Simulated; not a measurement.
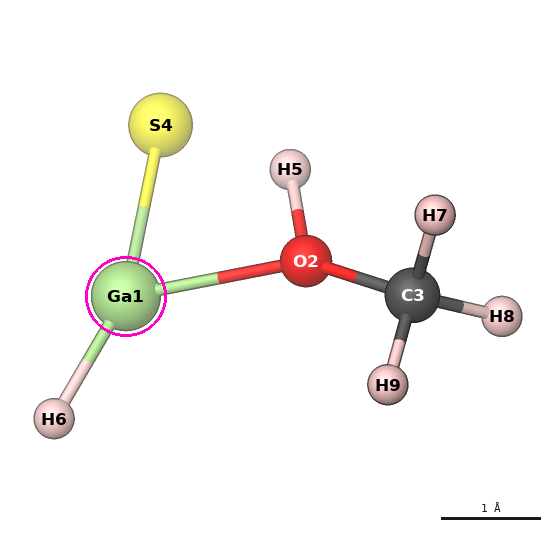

The picture comes from a calculation with the program.

Orthographic view. Distant atoms are faded towards the background colour. Geometry: start.

### Name the neighbours of the circled atom.

The circled atom is Ga1; it is bonded to O2, S4, H6.

### What is the shortest path along bonds from the circled atom to H8?

Ga1–O2–C3–H8, 3 bonds; through space the two are 3.92 Å apart.

### Of O2 and H5, which is nearer the viewer?

O2; the bond to H5 points away from the viewer, so it looks shorter than its 1.24 Å.

### Which atom is farthest from the viewer?

S4, 1.9 Å behind the mean position.

Time and hardware: the PBE0-D4/def2-SVP run behind this (9 atoms in its input) took 2.2 min of wall time on 4 threads of Intel Xeon at 2.5 GHz. The host was shared with other jobs. The program was a development build.
